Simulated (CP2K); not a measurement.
# One shape, several levels: doublet [C2H6]+

Wanted: a comparison of 4 runs (UHF/3-21G, AM1, DFTB2-UFF, PM6) of doublet [C2H6]+. 

The results are computed with CP2K 2026.2.

11 further runs of the same task are left out: 7 that didn't finish, 4 set aside as unsound or not needed.

## Step 1: The system as given

[C2H6]+: 8 atoms, total charge +1, spin state doublet. SMILES of the parent species: `CC`. Geometry: relaxed at PBE0-D4/def2-TZVP. That shape belongs to the parent species and isn't relaxed for this state.

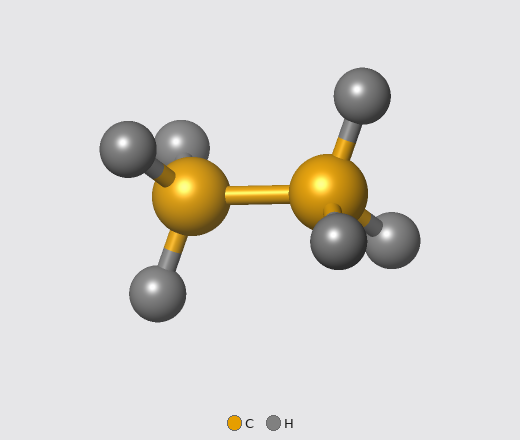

The structure, seen from a chosen angle (carbon amber, hydrogen grey).

## Step 2: The energy at UHF/3-21G (run 1)

Input file molecule.xyz:

```xyz
8

C     -0.326800     0.132200    -0.672500
C      0.326800    -0.132200     0.672500
H      0.070500    -0.529600    -1.445900
H     -1.407100    -0.025700    -0.629000
H     -0.158600     1.160200    -1.002400
H     -0.070400     0.529600     1.445900
H      1.407100     0.025600     0.628900
H      0.158500    -1.160100     1.002500
```

Input file qs.inp:

```
&GLOBAL
  PROJECT_NAME qs
  RUN_TYPE ENERGY
  PRINT_LEVEL MEDIUM
&END GLOBAL

&FORCE_EVAL
  METHOD QS
  &DFT
    BASIS_SET_FILE_NAME ./3_21g.basis
    POTENTIAL_FILE_NAME POTENTIAL
    CHARGE 1
    MULTIPLICITY 2
    SPIN_POLARIZED T
    &QS
      METHOD GAPW
      EPS_DEFAULT 1.0E-10
    &END QS
    &MGRID
      CUTOFF 280
      REL_CUTOFF 50
      NGRIDS 4
    &END MGRID
    &POISSON
      PERIODIC NONE
      POISSON_SOLVER MULTIPOLE
    &END POISSON
    &SCF
      SCF_GUESS ATOMIC
      EPS_SCF 1.0E-06
      MAX_SCF 30
      &OT ON
        MINIMIZER DIIS
        PRECONDITIONER FULL_ALL
      &END OT
      &OUTER_SCF
        EPS_SCF 1.0E-06
        MAX_SCF 5
      &END OUTER_SCF
    &END SCF
    &XC
      &XC_FUNCTIONAL NONE
      &END XC_FUNCTIONAL
      &HF
        FRACTION 1
        &SCREENING
          EPS_SCHWARZ 1.0E-10
          SCREEN_ON_INITIAL_P F
        &END SCREENING
        &INTERACTION_POTENTIAL
          POTENTIAL_TYPE COULOMB
        &END INTERACTION_POTENTIAL
        &MEMORY
          MAX_MEMORY 1050
        &END MEMORY
      &END HF
    &END XC
    &PRINT
      &MOMENTS
        PERIODIC F
        REFERENCE COM
        MAX_MOMENT 1
      &END MOMENTS
      &MO_CUBES
        NLUMO 5
        NHOMO -1
        WRITE_CUBE F
      &END MO_CUBES
      &LOWDIN ON
      &END LOWDIN
      &HIRSHFELD OFF
      &END HIRSHFELD
    &END PRINT
  &END DFT
  &SUBSYS
    &CELL
      ABC [angstrom] 9.8 9.3 9.9
      PERIODIC NONE
    &END CELL
    &TOPOLOGY
      COORD_FILE_NAME molecule.xyz
      COORD_FILE_FORMAT XYZ
      &CENTER_COORDINATES
      &END CENTER_COORDINATES
    &END TOPOLOGY
    &KIND C
      BASIS_SET 3-21G
      POTENTIAL ALL
      LEBEDEV_GRID 194
      RADIAL_GRID 100
    &END KIND
    &KIND H
      BASIS_SET 3-21G
      POTENTIAL ALL
      LEBEDEV_GRID 194
      RADIAL_GRID 100
    &END KIND
  &END SUBSYS
&END FORCE_EVAL
```

Launch:

```console
OMP_NUM_THREADS=1 cp2k.psmp -i qs.inp > qs.out 2>&1
```

Standard output:

```text
CP2K| version string:                                       CP2K version 2026.2
[...]
 GLOBAL| Method name                                                        CP2K
[...]
 GLOBAL| Run type                                                         ENERGY
[...]
 DFT| Spin unrestricted (spin-polarized) Kohn-Sham calculation               UKS
 DFT| Multiplicity                                                             2
[...]
 DFT| Charge                                                                   1
[...]
 QS| Method:                                                                GAPW
[...]
 QS| Density cutoff [a.u.]:                                                140.0
[...]
 QS| Relative density cutoff [a.u.]:                                        25.0
[...]
                             - Atoms:                                          8
[...]
                             - Spherical basis functions:                     30
[...]
 Number of electrons:                                                          9
[...]
     1 OT DIIS     0.15E+00    0.3     0.36865992       -70.8638296436 -7.09E+01
[...]
    19 OT DIIS     0.15E+00    0.3     0.00000097       -78.3450071315 -1.68E-09
  *** SCF run converged in    19 steps ***
[...]
  Overlap energy of the core charge distribution:               0.00000499188672
  Self energy of the core charge distribution:                -66.68833699131878
  Core Hamiltonian energy:                                    -11.64940879374631
  Hartree energy:                                              28.33300966239626
  Exchange-correlation energy:                                  0.00000000000000
  Hartree-Fock Exchange energy:                               -12.08003906666176
[...]
                     Mulliken Population Analysis
 #  Atom  Element  Kind  Atomic population (alpha,beta) Net charge  Spin moment
       1     C        1         3.452176     3.213275    -0.665451     0.238901
       2     C        1         3.452170     3.213300    -0.665471     0.238870
       3     H        2         0.319709     0.328998     0.351293    -0.009289
       4     H        2         0.319809     0.328780     0.351410    -0.008971
       5     H        2         0.408321     0.128899     0.462780     0.279423
       6     H        2         0.319714     0.328997     0.351289    -0.009282
       7     H        2         0.319804     0.328804     0.351392    -0.009000
       8     H        2         0.408296     0.128946     0.462757     0.279350
 # Total charge and spin        9.000000     8.000000     1.000000     1.000000
[...]
  Dipole moment [Debye]
    X= -0.2620805E-03 Y=  0.2778964E-03 Z= -0.3131804E-03  Total=      0.0004940
[...]
 HOMO - LUMO gap [eV] :    9.593688
 ENERGY| Total FORCE_EVAL ( QS ) energy [hartree]            -78.345007131510869
[...]
```

Wall time 23 s (1 thread of Arm Neoverse V2, shared host); peak memory 0.48 GiB.

## Step 3: A single-point energy at AM1 (run 2)

molecule.xyz is that of step 2.

Input file gas.inp:

```
&GLOBAL
   PROJECT_NAME gas
   RUN_TYPE ENERGY
   PRINT_LEVEL MEDIUM
&END GLOBAL
&FORCE_EVAL
   METHOD Quickstep
   &DFT
      CHARGE 1
      MULTIPLICITY 2
      UKS T
      &QS
         METHOD AM1
         EPS_DEFAULT 1.0E-10
         &SE
            &COULOMB
               CUTOFF [angstrom] 50
               RC_RANGE [angstrom] 0
            &END COULOMB
            &EXCHANGE
               CUTOFF [angstrom] 50
               RC_RANGE [angstrom] 0
            &END EXCHANGE
         &END SE
      &END QS
      &POISSON
         PERIODIC NONE
         POISSON_SOLVER ANALYTIC
      &END POISSON
      &SCF
         SCF_GUESS ATOMIC
         EPS_SCF 1.0E-06
         MAX_SCF 150
         &DIAGONALIZATION
            ALGORITHM STANDARD
         &END DIAGONALIZATION
         &MIXING
            METHOD DIRECT_P_MIXING
            ALPHA 0.4
         &END MIXING
      &END SCF
      &PRINT
         &MOMENTS
            PERIODIC F
            REFERENCE COM
            MAX_MOMENT 1
         &END MOMENTS
         &MO ON
            ENERGIES T
            OCCUPATION_NUMBERS T
            NDIGITS 6
            &EACH
               QS_SCF 0
            &END EACH
            ADD_LAST NUMERIC
         &END MO
         &HIRSHFELD OFF
         &END HIRSHFELD
      &END PRINT
   &END DFT
   &SUBSYS
      &CELL
         ABC 18.8 18.3 18.9
         PERIODIC NONE
      &END CELL
      &TOPOLOGY
         COORD_FILE_NAME molecule.xyz
         COORD_FILE_FORMAT XYZ
         &CENTER_COORDINATES
         &END CENTER_COORDINATES
      &END TOPOLOGY
   &END SUBSYS
&END FORCE_EVAL
```

Launch:

```console
OMP_NUM_THREADS=1 cp2k.psmp gas.inp > gas.out
```

Standard output:

```text
CP2K| version string:                                       CP2K version 2026.2
[...]
 GLOBAL| Method name                                                        CP2K
[...]
 GLOBAL| Run type                                                         ENERGY
[...]
                             - Atoms:                                          8
[...]
                             - Spherical basis functions:                     14
[...]
 Number of electrons:                                                          7
[...]
     1 P_Mix/Diag. 0.40E+00    0.0     0.41487381        -7.6809433684 -7.68E+00
[...]
    20 DIIS/Diag.  0.88E-06    0.0     0.00000029       -12.0310974358 -4.32E-11
  *** SCF run converged in    20 steps ***
  Core-core repulsion energy [eV]:                            594.63845336542784
  Core Hamiltonian energy [eV]:                              -490.16315722897656
  Two-electron integral energy [eV]:                         -863.71621335665805
  Electronic energy [eV]:                                    -922.02126390730564
  Total energy [eV]:                                         -327.38281054187780
  Atomic reference energy [eV]:                               338.38727065311139
  Heat of formation [kcal/mol]:                               253.76889886538942
[...]
 SE_DIPOLE| Moment [Debye]         -0.00005627      -0.00012184      -0.00012424
 SE_DIPOLE| Derivative [a.u.]       0.00000000       0.00000000       0.00000000
 ENERGY| Total FORCE_EVAL ( QS ) energy [hartree]            -12.031097435825497
[...]
```

It took 0.22 s on 1 thread of Arm Neoverse V2, shared host.

Run 3 isn't shown in full; the table further down has it.

## Step 4: A single-point energy at PM6 (run 4)

Input file gas.inp:

```
&global
  project_name gas
  run_type ENERGY
  print_level MEDIUM
&end global

&force_eval
  method QS
  &dft
    charge 1
    multiplicity 2
    uks T
    # Quickstep
    &qs
      method PM6
      eps_default 1.0E-10
      &se
        &coulomb
          cutoff [angstrom] 50
          rc_range [angstrom] 0
        &end coulomb
        &exchange
          cutoff [angstrom] 50
          rc_range [angstrom] 0
        &end exchange
      &end se
    &end qs
    # no periodic images
    &poisson
      periodic NONE
      poisson_solver ANALYTIC
    &end poisson
    # self-consistent field
    &scf
      scf_guess ATOMIC
      eps_scf 1.0E-07
      max_scf 40
      &ot
        minimizer CG
        preconditioner FULL_SINGLE_INVERSE
      &end ot
      &outer_scf
        eps_scf 1.0E-07
        max_scf 10
      &end outer_scf
    &end scf
    &print
      &moments
        periodic F
        reference COM
        max_moment 1
      &end moments
      &mo_cubes
        nlumo 3
        nhomo -1
        write_cube F
      &end mo_cubes
      &hirshfeld OFF
      &end hirshfeld
    &end print
  &end dft
  # atoms, cell and kinds
  &subsys
    &cell
      abc 14.8 14.3 14.9
      periodic NONE
    &end cell
    &coord
      UNIT bohr
      C     -0.6175625     0.2498218    -1.2708408
      C      0.6175625    -0.2498218     1.2708408
      H      0.1332257    -1.0007990    -2.7323550
      H     -2.6590336    -0.0485660    -1.1886377
      H     -0.2997106     2.1924602    -1.8942615
      H     -0.1330367     1.0007990     2.7323550
      H      2.6590336     0.0483770     1.1884488
      H      0.2995216    -2.1922713     1.8944504
    &end coord
    &topology
      &center_coordinates
      &end center_coordinates
    &end topology
  &end subsys
&end force_eval
```

Launch:

```console
OMP_NUM_THREADS=1 cp2k.psmp -i gas.inp -o gas.out
```

Standard output:

```text
CP2K| version string:                                       CP2K version 2026.2
[...]
 GLOBAL| Method name                                                        CP2K
[...]
 GLOBAL| Run type                                                         ENERGY
[...]
                             - Atoms:                                          8
[...]
                             - Spherical basis functions:                     14
[...]
 Number of electrons:                                                          7
[...]
     1 OT CG       0.80E-01    0.0     0.22948546        -8.6971590618 -8.70E+00
[...]
    23 OT CG       0.66E+00    0.0     0.00000004       -11.5833390644 -7.11E-13
  *** SCF run converged in    23 steps ***
  Core-core repulsion energy [eV]:                            620.63237479349505
  Core Hamiltonian energy [eV]:                              -496.92154352982038
  Two-electron integral energy [eV]:                         -877.81903376885600
  Electronic energy [eV]:                                    -935.83106041424844
  Total energy [eV]:                                         -315.19868562075328
  Atomic reference energy [eV]:                               326.26202865311126
  Heat of formation [kcal/mol]:                               255.12677139204496
[...]
 SE_DIPOLE| Moment [Debye]         -0.00007079      -0.00005129       0.00001683
 SE_DIPOLE| Derivative [a.u.]       0.00000000       0.00000000       0.00000000
 *** WARNING in qs_scf_post_se.F:140 :: Printing of MO cube files not ***
 *** implemented for Semi-Empirical method.                           ***
 ENERGY| Total FORCE_EVAL ( QS ) energy [hartree]            -11.583339064353005
[...]
```

It took 3 s on 1 thread of Arm Neoverse V2, shared host.

## Step 5: The series

| run | level | scheme | iteration cap | energy (Eh) | wall time |
| --- | --- | --- | --- | --- | --- |
| 1 | UHF/3-21G | GAPW | 30 | -78.345007 | 23 s |
| 2 | AM1 | – | 150 | -12.031097 | 0.22 s |
| 3 | DFTB2-UFF | – | 30 | -5.238931 | 0.7 s |
| 4 | PM6 | – | 40 | -11.583339 | 3 s |

## Step 6: What came out

| quantity | value |
| --- | --- |
| run 4: total energy | -11.58334 Eh |
| run 4: heat of formation | 255.1 kcal/mol |

In words: Force-field and semi-empirical energies have zeros of their own, so their totals don't compare. All runs together took 27 s, the longest 23 s.
